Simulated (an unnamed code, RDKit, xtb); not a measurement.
**Si2NH7S2: which of the isomers drawn lies lowest?**

A sample of isomers of Si2NH7S2 is drawn. Aim: find which of them has the lowest free energy at 298.15 K, then its properties. The sample is small against all isomers, and the most stable one of this formula need not be in it.

The funnel: GFN2-xTB relaxations, single points with a density functional, relaxations at B3LYP/def2-SVP, harmonic vibrations (at GFN2-xTB), and a last energy at a higher level. All values are calculated.

### Step 1. Possible bonding patterns

Isomers were taken from a list of plausible structures; this is a sample, not all of them. That gives 3 candidates.

```
label             SMILES     spin
 c596  [SiH3]N(S)[SiH2]S  singlet
 c875    S[SiH2]N[SiH2]S  singlet
 c896   [SiH3]N[SiH](S)S  singlet
```

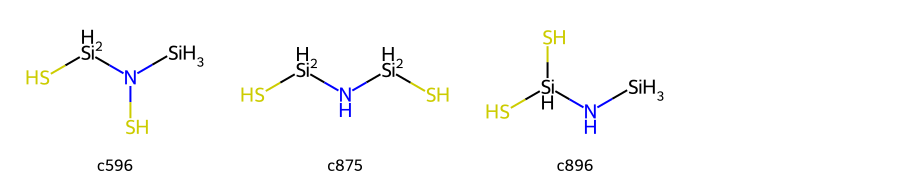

Structural formulas of the candidates.

Candidates are built by distance geometry, with a force field where one applies, in up to four conformers (letters a to d).

### Step 2. First filter: tight binding

All 12 starts are relaxed the same way. One of them, c896b (taken from a list of positional isomers, embedded by distance geometry and MMFF94), in full:

start.xyz

```xyz
12
c896b
N     -0.158738    -0.267668    -0.495357
S      1.038833     1.685869     1.636939
S     -1.235322    -0.862971     2.267124
Si    -0.539395     0.569418    -1.943631
Si    -0.684427     0.600101     0.845545
H      0.019031     1.915785    -1.913927
H     -2.037699     0.620019    -2.030868
H     -0.093768    -0.226024    -3.000150
H     -0.621609    -1.169239    -0.497936
H     -1.802546     1.487720     0.554449
H      0.387881     2.126641     2.720118
H     -1.415433    -0.067961     3.268672
```

Command:

```bash
$ xtb start.xyz --gfn 2 --opt
```

The program printed, shortened:

```text
* xtb version 6.7.1
[...]
          :  # basis functions                  51          :
[...]
          :  # electrons                        32          :
[...]
          :  Hamiltonian                  GFN2-xTB          :
[...]
          :  net charge                          0          :
          :  unpaired electrons                  0          :
[...]
   *** convergence criteria satisfied after 14 iterations ***
[...]
   *** GEOMETRY OPTIMIZATION CONVERGED AFTER 70 ITERATIONS ***
[...]
   *** convergence criteria satisfied after 3 iterations ***
[...]
         ::                     SUMMARY                     ::
         :::::::::::::::::::::::::::::::::::::::::::::::::::::
         :: total energy             -16.540068218794 Eh    ::
         :: gradient norm              0.000412218117 Eh/a0 ::
         :: HOMO-LUMO gap              4.715203188371 eV    ::
         ::.................................................::
         :: SCC energy               -16.664150824379 Eh    ::
         :: -> isotropic ES            0.053271502390 Eh    ::
         :: -> anisotropic ES          0.002018947494 Eh    ::
         :: -> anisotropic XC          0.001937852094 Eh    ::
         :: -> dispersion             -0.010742470363 Eh    ::
         :: repulsion energy           0.124082605586 Eh    ::
         :: add. restraining           0.000000000000 Eh    ::
         :: total charge               0.000000000000 e     ::
         :::::::::::::::::::::::::::::::::::::::::::::::::::::
[...]
        16        2.0000           -0.3861476             -10.5076 (HOMO)
        17                         -0.2128671              -5.7924 (LUMO)
[...]
     #   Z          covCN         q      C6AA      α(0)
     1   7          2.500    -0.435    31.418     8.324
     2  16          1.799    -0.397   158.550    21.194
     3  16          1.798    -0.394   158.424    21.185
     4  14          3.673     0.490    97.581    18.929
     5  14          3.588     0.561    96.786    18.906
     6   1          0.920    -0.086     5.098     3.531
     7   1          0.918    -0.095     5.379     3.627
     8   1          0.919    -0.090     5.225     3.575
     9   1          0.862     0.163     1.313     1.795
    10   1          0.921    -0.057     4.276     3.234
    11   1          0.923     0.175     1.235     1.738
    12   1          0.923     0.164     1.301     1.784
[...]
     #   Z sym  total        # sym  WBO       # sym  WBO       # sym  WBO
 ---------------------------------------------------------------------------
     1   7      3.298 --     5      1.134     4      0.991     9      0.959
     2  16      2.041 --    11      0.945     5      0.936
     3  16      2.049 --    12      0.957     5      0.931
     4  14      3.692 --     1      0.991     6      0.901     8      0.894
                             7      0.893
     5  14      3.903 --     1      1.134     2      0.936     3      0.931
                            10      0.856
     6   1      0.993 --     4      0.901
     7   1      0.991 --     4      0.893
     8   1      0.991 --     4      0.894
     9   1      0.973 --     1      0.959
    10   1      0.997 --     5      0.856
    11   1      0.969 --     2      0.945
[...]
molecular dipole:
                 x           y           z       tot (Debye)
 q only:       -0.057      -0.066      -0.798
   full:       -0.209      -0.171      -0.811       2.172
molecular quadrupole (traceless):
[...]
          | TOTAL ENERGY              -16.540068218794 Eh   |
          | GRADIENT NORM               0.000412218117 Eh/α |
          | HOMO-LUMO GAP               4.715203188371 eV   |
           -------------------------------------------------
[...]
```

### Step 3. What the search left

12 of the 12 relaxations converged; 1 ended on a minimum already found. 11 distinct structures remain:

```
label  start       SMILES after     spin  energy (kcal/mol)
c875d  drawn    S[SiH2]N[SiH2]S  singlet                0.0
c875c  drawn    S[SiH2]N[SiH2]S  singlet                0.6
c875b  drawn    S[SiH2]N[SiH2]S  singlet                1.1
c875a  drawn    S[SiH2]N[SiH2]S  singlet                1.7
c896b  drawn   [SiH3]N[SiH](S)S  singlet                4.4
c896d  drawn   [SiH3]N[SiH](S)S  singlet                5.1
c896c  drawn   [SiH3]N[SiH](S)S  singlet                6.3
c596d  drawn  [SiH3]N(S)[SiH2]S  singlet               27.0
c596c  drawn  [SiH3]N(S)[SiH2]S  singlet               27.2
c596b  drawn  [SiH3]N(S)[SiH2]S  singlet               27.4
c596a  drawn  [SiH3]N(S)[SiH2]S  singlet               27.6
```

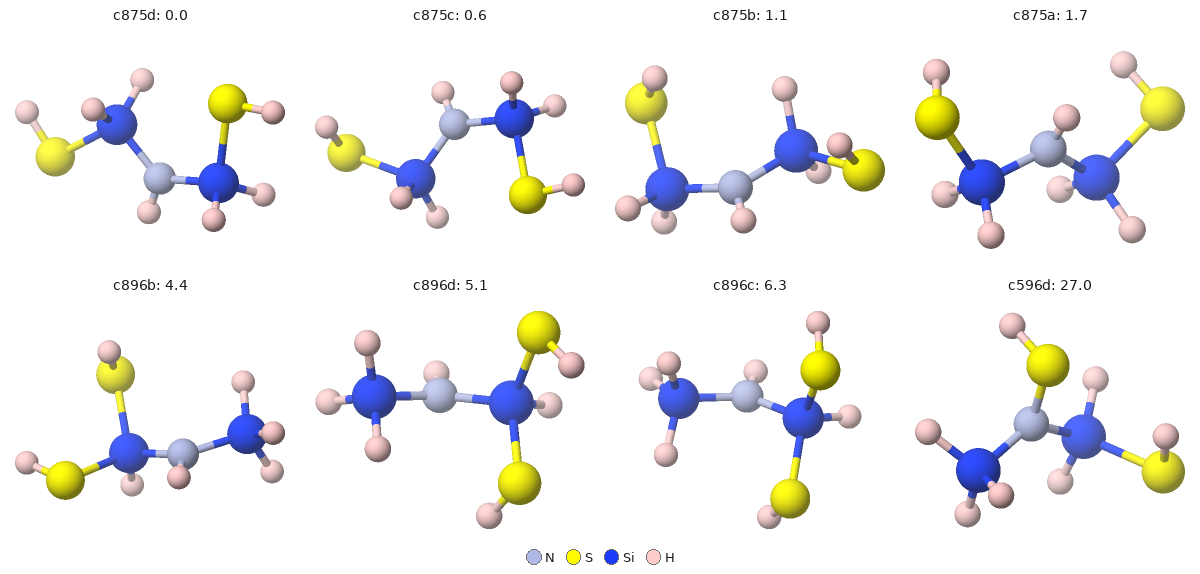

The 8 lowest minima that did not fall apart, with their GFN2-xTB energies in kcal/mol.

### Step 4. Screening with a density functional

A choice of the minima (the low ones first, few conformers of a pattern, up to a cap) and the lowest that fell apart get a single point at r2SCAN-D4/def2-SVP on the tight-binding geometry, and one at HF/STO-3G for comparison. The lowest singlets are also tried as triplets at the same geometry (label ending in t). Within 40 kcal/mol but not screened, among others: c875b, c875a, c896c, c596b, c596a. The first, c875d:

input.yaml

```yaml
crystal:
  periodic: [false, false, false]
  atoms:
    - {symbol: "N", position_ang: [-0.049577, 0.270836, -1.555861]}
    - {symbol: S, position_ang: [2.871634, 1.053701, -1.676532]}
    - {symbol: S, position_ang: [-2.110441, 0.876662, 0.578088]}
    - {symbol: Si, position_ang: [1.032642, 1.188671, -0.572739]}
    - {symbol: Si, position_ang: [-1.721484, -0.055354, -1.307469]}
    - {symbol: H, position_ang: [3.595974, 1.745641, -0.816635]}
    - {symbol: H, position_ang: [1.234277, 0.575898, 0.734144]}
    - {symbol: H, position_ang: [0.640147, 2.590803, -0.498704]}
    - {symbol: H, position_ang: [0.342069, -0.123637, -2.395962]}
    - {symbol: H, position_ang: [-1.965605, -1.487763, -1.185411]}
    - {symbol: H, position_ang: [-2.549792, 0.585977, -2.322516]}
    - {symbol: H, position_ang: [-3.396578, 0.564423, 0.638469]}
basis:
  gaussian: {orbitals: def2-SVP}
output: {orbitals: {seedname: orbitals}}
hamiltonian: {xc: r2scan, dispersion: d4}
scf: {lower_state_search: off}
```

Command:

```bash
$ dft run input.yaml --threads 2 --pin off --max-ram 5220MiB --events-out events.jsonl --progress --plain --runs-dir runs
```

The program printed, shortened:

```text
Warning: RAYON_NUM_THREADS=2 ignored (pool sized by the plan → 2); use --threads N
Functional definition: r2SCAN
  name "r2SCAN"
[...]
1380 factors; their error is unknown
[...]
mean field -39015.99538151 eV, -1433.8113842788 hartree, gradient 8.8e-6 eV, S^2 0.000000; 0 other end points of the search recorded, 0 dependent functions left out
reference -39015.99539277 eV, -1433.8113846929 hartree; 37, 37 occupied and 84, 84 virtual orbitals, 1380 factors
Total energy: -39016.08651429 eV, -1433.8147333470 hartree
Checks for a lower state left out: stability, starts, cluster_reference, orbital_swaps, neighbouring_geometries, increment
```

Run time: 3.6 s. Hardware: 2 threads of Arm Neoverse V1, shared host; peak memory 0.16 GiB.

Relative energies in kcal/mol, each column from its lowest structure that stays in one piece:

```
 label             SMILES     spin  GFN2-xTB  HF/STO-3G  r2SCAN-D4/def2-SVP
 c896b   [SiH3]N[SiH](S)S  singlet       4.4        0.0                 0.0
 c896d   [SiH3]N[SiH](S)S  singlet       5.1        0.1                 0.5
 c875c    S[SiH2]N[SiH2]S  singlet       0.6        2.7                 3.5
 c875d    S[SiH2]N[SiH2]S  singlet       0.0        3.8                 5.2
 c596d  [SiH3]N(S)[SiH2]S  singlet      27.0       27.7                40.6
 c596c  [SiH3]N(S)[SiH2]S  singlet      27.2       29.4                41.0
c875ct    S[SiH2]N[SiH2]S  triplet         –          –               127.8
c896bt   [SiH3]N[SiH](S)S  triplet         –          –               130.3
```

Measured from c896b, GFN2-xTB misplaces c596c by 18 kcal/mol against r2SCAN-D4/def2-SVP, so minima dropped on its energies alone could hide the lowest isomer.

### Step 5. Relaxing the best candidates

3 candidates are relaxed at B3LYP/def2-SVP (chosen among the lowest in one piece, one conformer a pattern). The first, c896b:

input.yaml

```yaml
crystal:
  periodic: [false, false, false]
  atoms:
    - {symbol: "N", position_ang: [-0.649048, -0.105574, -0.420083]}
    - {symbol: S, position_ang: [0.162986, 2.252709, 1.560761]}
    - {symbol: S, position_ang: [-1.116841, -0.946195, 2.487768]}
    - {symbol: Si, position_ang: [-0.381985, 0.633579, -1.979101]}
    - {symbol: Si, position_ang: [-1.158871, 0.642280, 1.034380]}
    - {symbol: H, position_ang: [0.427688, 1.822987, -1.741492]}
    - {symbol: H, position_ang: [-1.668063, 0.996163, -2.578313]}
    - {symbol: H, position_ang: [0.316114, -0.391285, -2.749702]}
    - {symbol: H, position_ang: [-0.729941, -1.109799, -0.427577]}
    - {symbol: H, position_ang: [-2.471505, 1.262877, 1.019735]}
    - {symbol: H, position_ang: [1.264565, 1.522374, 1.647401]}
    - {symbol: H, position_ang: [-1.138292, -0.168425, 3.557201]}
basis:
  gaussian:
    orbitals: def2-SVP
hamiltonian:
  xc: {name: B3LYP}
scf:
  lower_state_search: off
relax:
  f_tol: 0.006
```

Command:

```bash
$ dft run input.yaml --threads 2 --pin off --max-ram 5220MiB --events-out events.jsonl --progress --plain --runs-dir runs
```

The program printed:

```text
Warning: RAYON_NUM_THREADS=2 ignored (pool sized by the plan → 2); use --threads N
The last accepted step is kept in runs//last_step.txt (removed where the run ends without a failure and the disk answers)
Functional definition: B3LYP
  name "B3LYP"
  parameter a0 = 0.2
  parameter ax = 0.72
  parameter ac = 0.81
  exchange = (1 - a0 - ax)*slater_x + ax*b88_x + a0*exact_x
  correlation = (1 - ac)*vwn_rpa_c + ac*lyp_c
these checks for a lower state are left out or cut short: stability, starts, cluster_reference, orbital_swaps, neighbouring_geometries, increment
1233 factors; integrals over basis functions are off by at most 4.2e-4 eV
mean field evaluation 1: about -39015.5771 eV, gradient 5.6e1 eV
mean field evaluation 2: about -39004.4326 eV, gradient 8.6e1 eV
mean field evaluation 4: about -39021.7798 eV, gradient 3.4e0 eV
mean field evaluation 8: about -39021.8230 eV, gradient 2.8e-2 eV
mean field evaluation 16: about -39021.8230 eV, gradient 6.7e-6 eV
mean field -39021.82303026 eV, -1434.0255464203 hartree, gradient 6.7e-6 eV, S^2 0.000000; 0 other end points of the search recorded, 0 dependent functions left out
the calculation of the forces begins
reference -39021.82331921 eV, -1434.0255570393 hartree; 37, 37 occupied and 84, 84 virtual orbitals, 1233 factors
relax step   1: F+E_penalty+E_count = -39021.82303026 eV  Δ(F+E_penalty+E_count) = +0.000e0 eV  max|allowed force component| = 8.060e-1 eV/Å  Δτ_max = 0.0000 Å  (14 SCF iters, accepted)
these checks for a lower state are left out or cut short: stability, starts, cluster_reference, orbital_swaps, neighbouring_geometries, increment
1233 factors; integrals over basis functions are off by at most 4.4e-4 eV
mean field -39021.93289647 eV, -1434.0295839291 hartree, gradient 1.9e-6 eV, S^2 0.000000; 0 other end points of the search recorded, 0 dependent functions left out
the calculation of the forces begins
reference -39021.93318511 eV, -1434.0295945365 hartree; 37, 37 occupied and 84, 84 virtual orbitals, 1233 factors
relax step   2: F+E_penalty+E_count = -39021.93289647 eV  Δ(F+E_penalty+E_count) = -1.099e-1 eV  max|allowed force component| = 4.155e-1 eV/Å  Δτ_max = 0.1949 Å  (18 SCF iters, accepted)
these checks for a lower state are left out or cut short: stability, starts, cluster_reference, orbital_swaps, neighbouring_geometries, increment
1233 factors; integrals over basis functions are off by at most 4.7e-4 eV
mean field -39021.95437700 eV, -1434.0303733240 hartree, gradient 2.4e-6 eV, S^2 0.000000; 0 other end points of the search recorded, 0 dependent functions left out
the calculation of the forces begins
reference -39021.95467023 eV, -1434.0303841000 hartree; 37, 37 occupied and 84, 84 virtual orbitals, 1233 factors
relax step   3: F+E_penalty+E_count = -39021.95437700 eV  Δ(F+E_penalty+E_count) = -2.148e-2 eV  max|allowed force component| = 4.783e-1 eV/Å  Δτ_max = 0.1763 Å  (18 SCF iters, accepted)
[... from here on, the SCF cycles and remarks between the steps are left out ...]
relax step   4: F+E_penalty+E_count = -39021.94424773 eV  Δ(F+E_penalty+E_count) = +1.013e-2 eV  max|allowed force component| = 4.403e-1 eV/Å  Δτ_max = 0.2000 Å  (18 SCF iters, rejected (line search))
relax step   5: F+E_penalty+E_count = -39021.97167207 eV  Δ(F+E_penalty+E_count) = -1.730e-2 eV  max|allowed force component| = 1.341e-1 eV/Å  Δτ_max = 0.0889 Å  (18 SCF iters, accepted)
relax step   6: F+E_penalty+E_count = -39021.97592420 eV  Δ(F+E_penalty+E_count) = -4.252e-3 eV  max|allowed force component| = 1.397e-1 eV/Å  Δτ_max = 0.0936 Å  (19 SCF iters, accepted)
relax step   7: F+E_penalty+E_count = -39021.98530126 eV  Δ(F+E_penalty+E_count) = -9.377e-3 eV  max|allowed force component| = 1.508e-1 eV/Å  Δτ_max = 0.1433 Å  (18 SCF iters, accepted)
relax step   8: F+E_penalty+E_count = -39021.97144260 eV  Δ(F+E_penalty+E_count) = +1.386e-2 eV  max|allowed force component| = 7.933e-1 eV/Å  Δτ_max = 0.1952 Å  (18 SCF iters, rejected (line search))
relax step   9: F+E_penalty+E_count = -39021.98941493 eV  Δ(F+E_penalty+E_count) = -4.114e-3 eV  max|allowed force component| = 8.436e-2 eV/Å  Δτ_max = 0.0976 Å  (19 SCF iters, accepted)
relax step  10: F+E_penalty+E_count = -39021.99174429 eV  Δ(F+E_penalty+E_count) = -2.329e-3 eV  max|allowed force component| = 1.369e-1 eV/Å  Δτ_max = 0.0735 Å  (18 SCF iters, accepted)
relax step  11: F+E_penalty+E_count = -39021.99271978 eV  Δ(F+E_penalty+E_count) = -9.755e-4 eV  max|allowed force component| = 9.728e-2 eV/Å  Δτ_max = 0.0416 Å  (20 SCF iters, accepted)
relax step  12: F+E_penalty+E_count = -39021.99804895 eV  Δ(F+E_penalty+E_count) = -5.329e-3 eV  max|allowed force component| = 6.424e-2 eV/Å  Δτ_max = 0.1264 Å  (18 SCF iters, accepted)
relax step  13: F+E_penalty+E_count = -39021.99998293 eV  Δ(F+E_penalty+E_count) = -1.934e-3 eV  max|allowed force component| = 1.899e-1 eV/Å  Δτ_max = 0.1956 Å  (17 SCF iters, accepted)
relax step  14: F+E_penalty+E_count = -39022.00410873 eV  Δ(F+E_penalty+E_count) = -4.126e-3 eV  max|allowed force component| = 9.563e-2 eV/Å  Δτ_max = 0.0170 Å  (20 SCF iters, accepted)
relax step  15: F+E_penalty+E_count = -39022.01410198 eV  Δ(F+E_penalty+E_count) = -9.993e-3 eV  max|allowed force component| = 1.510e-1 eV/Å  Δτ_max = 0.2000 Å  (17 SCF iters, accepted)
relax step  16: F+E_penalty+E_count = -39022.01783539 eV  Δ(F+E_penalty+E_count) = -3.733e-3 eV  max|allowed force component| = 4.002e-2 eV/Å  Δτ_max = 0.0652 Å  (19 SCF iters, accepted)
relax step  17: F+E_penalty+E_count = -39022.01945507 eV  Δ(F+E_penalty+E_count) = -1.620e-3 eV  max|allowed force component| = 1.819e-1 eV/Å  Δτ_max = 0.1950 Å  (17 SCF iters, accepted)
relax step  18: F+E_penalty+E_count = -39022.02304241 eV  Δ(F+E_penalty+E_count) = -3.587e-3 eV  max|allowed force component| = 8.919e-2 eV/Å  Δτ_max = 0.0271 Å  (19 SCF iters, accepted)
relax step  19: F+E_penalty+E_count = -39022.02598379 eV  Δ(F+E_penalty+E_count) = -2.941e-3 eV  max|allowed force component| = 1.253e-1 eV/Å  Δτ_max = 0.0630 Å  (19 SCF iters, accepted)
relax step  20: F+E_penalty+E_count = -39022.02670302 eV  Δ(F+E_penalty+E_count) = -7.192e-4 eV  max|allowed force component| = 6.265e-2 eV/Å  Δτ_max = 0.0332 Å  (20 SCF iters, accepted)
relax step  21: F+E_penalty+E_count = -39022.02704745 eV  Δ(F+E_penalty+E_count) = -3.444e-4 eV  max|allowed force component| = 2.803e-2 eV/Å  Δτ_max = 0.0331 Å  (20 SCF iters, accepted)
relax step  22: F+E_penalty+E_count = -39022.02716528 eV  Δ(F+E_penalty+E_count) = -1.178e-4 eV  max|allowed force component| = 2.686e-2 eV/Å  Δτ_max = 0.0169 Å  (13 SCF iters, accepted)
relax step  23: F+E_penalty+E_count = -39022.02722209 eV  Δ(F+E_penalty+E_count) = -5.681e-5 eV  max|allowed force component| = 1.491e-2 eV/Å  Δτ_max = 0.0047 Å  (13 SCF iters, accepted)
relax step  24: F+E_penalty+E_count = -39022.02722666 eV  Δ(F+E_penalty+E_count) = -4.564e-6 eV  max|allowed force component| = 8.045e-3 eV/Å  Δτ_max = 0.0079 Å  (13 SCF iters, accepted)
these checks for a lower state are left out or cut short: stability, starts, cluster_reference, orbital_swaps, neighbouring_geometries, increment
1233 factors; integrals over basis functions are off by at most 5.6e-4 eV
mean field -39022.02724683 eV, -1434.0330512409 hartree, gradient 1.2e-6 eV, S^2 0.000000; 0 other end points of the search recorded, 0 dependent functions left out
the calculation of the forces begins
reference -39022.02753888 eV, -1434.0330619735 hartree; 37, 37 occupied and 84, 84 virtual orbitals, 1233 factors
relax step  25: F+E_penalty+E_count = -39022.02724683 eV  Δ(F+E_penalty+E_count) = -2.017e-5 eV  max|allowed force component| = 5.489e-3 eV/Å  Δτ_max = 0.0039 Å  (13 SCF iters, accepted)
Total energy: -39022.02753888 eV, -1434.0330619735 hartree
Atom 0 at    -0.787459    -0.145922    -0.396557 Å, force     0.000060     0.005489     0.000800 eV/Å
Atom 1 at    -0.240498     2.506694     1.262362 Å, force     0.003039    -0.002369     0.000535 eV/Å
Atom 2 at    -0.582741    -0.887065     2.608938 Å, force     0.000203     0.001767     0.000195 eV/Å
Atom 3 at    -0.226153     0.605243    -1.884563 Å, force    -0.002552    -0.004496     0.005296 eV/Å
Atom 4 at    -1.186538     0.568586     1.129499 Å, force    -0.004379    -0.000898    -0.002189 eV/Å
Atom 5 at     1.166846     1.126590    -1.773937 Å, force     0.002387     0.000759     0.000128 eV/Å
Atom 6 at    -1.108998     1.724681    -2.317746 Å, force    -0.001226     0.001897    -0.000620 eV/Å
Atom 7 at    -0.251306    -0.469469    -2.918409 Å, force     0.000492    -0.001968    -0.001701 eV/Å
Atom 8 at    -0.949809    -1.149919    -0.461630 Å, force     0.001300    -0.000123    -0.002940 eV/Å
Atom 9 at    -2.622769     0.896568     1.345559 Å, force    -0.000430    -0.001563     0.000500 eV/Å
Atom 10 at     1.024827     2.024986     1.233113 Å, force     0.000820     0.001951    -0.000435 eV/Å
Atom 11 at    -1.378594    -0.389282     3.584350 Å, force     0.000286    -0.000445     0.000431 eV/Å
Dipole moment:    -0.065677    -0.196076    -0.006069 e Å
Checks for a lower state left out: stability, starts, cluster_reference, orbital_swaps, neighbouring_geometries, increment
```

Run time: 82 s. Hardware: 2 threads of Arm Neoverse V1, shared host; peak memory 0.27 GiB.

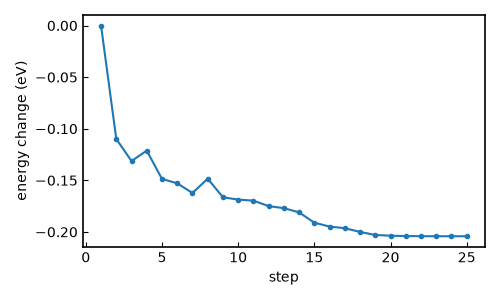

Energy along the run, all evaluated steps.

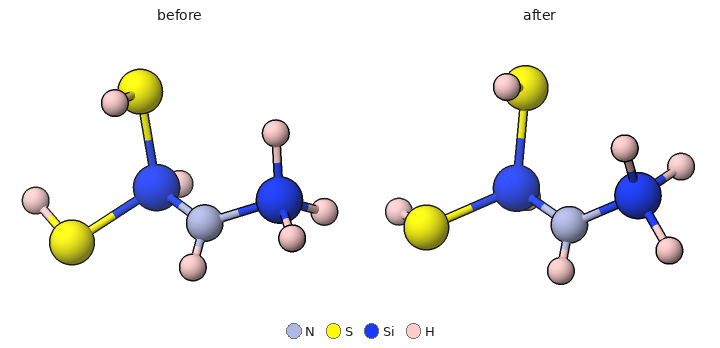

Before and after, at one scale.

After the run. Bond lengths: N1–Si4 1.759 Å, N1–Si5 1.732 Å, S2–Si5 2.161 Å, S3–Si5 2.162 Å, Si4–H6 1.491 Å, Si4–H7 1.490 Å, Si4–H8 1.491 Å, N1–H9 1.019 Å, Si5–H10 1.489 Å, S2–H11 1.354 Å, S3–H12 1.354 Å. Some angles: Si4–N1–Si5 130.0°, N1–Si5–S2 108.9°, N1–Si5–S3 105.1°, S2–Si5–S3 116.1°, N1–Si4–H6 112.6°, N1–Si4–H7 112.2°, N1–Si4–H8 105.9°, Si4–N1–H9 114.7°, Si5–N1–H9 115.2°, N1–Si5–H10 116.2°.

### Step 6. Ranking at B3LYP/def2-SVP

```
label     spin  r2SCAN-D4/def2-SVP (kcal/mol)  B3LYP/def2-SVP, relaxed (kcal/mol)     time
c896b  singlet                            0.0                                 0.0     82 s
c875c  singlet                            3.5                                 0.4  1.9 min
c596d  singlet                           40.6                                38.1     52 s
```

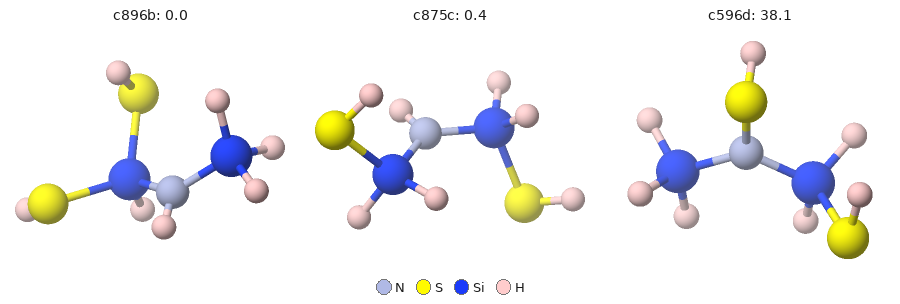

The relaxed structures, with energies at B3LYP/def2-SVP in kcal/mol.

(Continued in part 2 of 2.)
